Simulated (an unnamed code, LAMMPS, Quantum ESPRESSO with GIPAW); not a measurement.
# Si6Al6O21: predicting 27Al parameters site by site

The model is an aluminosilicate glass of 33 atoms, Si6Al6O21, relaxed by DFT.

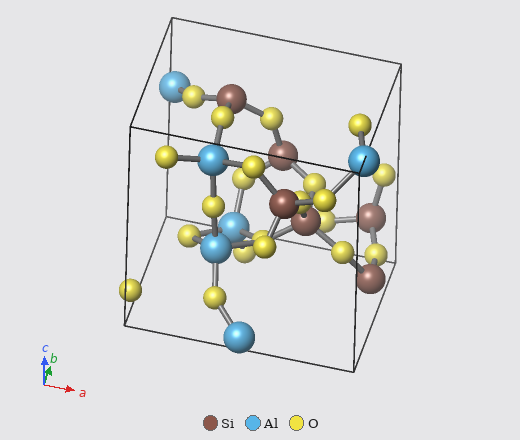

The relaxed model (silicon brown, aluminium blue, oxygen yellow). Bonds to atoms that aren't drawn are left out.

```
atom  surroundings                                                   further  mean bond (Å)  bridge angle (°)
 Al7         Al[4]  next 3 Al, 2 Si (an anion bridges three) (a shared edge)          1.794               158
 Al8         Al[4]                  next 4 Al, 2 Si (an anion bridges three)          1.778               159
 Al9         Al[4]  next 2 Al, 3 Si (an anion bridges three) (a shared edge)          1.798               160
Al10         Al[4]  next 2 Al, 3 Si (an anion bridges three) (a shared edge)          1.783               132
Al11         Al[4]                  next 3 Al, 3 Si (an anion bridges three)          1.824               156
Al12         Al[4]  next 2 Al, 4 Si (an anion bridges three) (a shared edge)          1.793               125
```

Q: Estimate the NMR parameters of these atoms (PBE; GIPAW shieldings, PAW field gradients).

Shifts follow from reference lines fitted to measured solids with this functional and these files. 27Al: δ = (560.1 − σ) / 0.902, zero at aqueous Al3+, fitted to 7 measured sites in Al2O3, Al2PO4(OH)3, Al2SiO5, AlOOH, AlPO4 and Na2Al2B2O7, with a scatter of 4.0 ppm (standard error over the points kept). Those crystals were relaxed in atoms and cell by the unnamed code on the PAW set used for this model (soft_1). The σ that goes into the line is σ_iso plus the shape term of a spherical sample, 7.5 ppm here.

σ_iso holds no macroscopic shape term. C_Q is for 27Al.

```
atom  σ_iso (ppm)  span (ppm)  δ_iso (ppm)  C_Q (MHz)   η_Q
 Al7        495.9       170.9         62.8      -23.0  0.49
 Al8        498.1        64.8         60.4       9.79  0.74
 Al9        506.7        93.3         50.9      16.23  0.55
Al10        490.4        79.2         68.9      15.16  0.18
Al11        507.5       108.8         50.0     -16.85  0.22
Al12        494.0        59.9         65.0      11.09  0.29
```

A cell this small, quenched at 100 K/ps, samples local units but gives no reliable shares of them. Strain and the lack of motion tend to raise the couplings of tetrahedral and modifier sites above measured ones. In tests on four oxide crystals this set-up gave field gradients 4 to 9 % above those of a second PAW code at oxygen, and 6 % below at Al in corundum. The k mesh (2×2×2, shifted) is coarse and was not converged for this cell. The reference line of 27Al has a scatter of 4.0 ppm.

Wall times in the study that this comes from, which may hold more runs than are used here (PBE, Al2Si2O7, 33 atoms, k-mesh 2×2×2), on shared hosts:

| program | run | cutoff | hardware | wall time |
| --- | --- | --- | --- | --- |
| unnamed code | SCF and fields at the nuclei | 420 eV | 8 threads of Arm Neoverse V1 | 9 s |

Each time is that of one step. Some steps read the files of earlier runs, which need not all be listed here.

[Logs are printed without paths, hosts, clocks, repeated set-up lines and the standing remarks that a program may print on its own settings, such as how far it seeks lower states.]

[Hosts, paths, dates, database ids (printed as entryN), source tags and the programs' standing remarks are cut or masked in the printed files.]

[Where a shifted k mesh is named, it is that of the shielding runs; field gradients and relaxations by the unnamed code can have run on the unshifted mesh.]

[This study's Quantum ESPRESSO runs used a patched development version (8.0dev).]
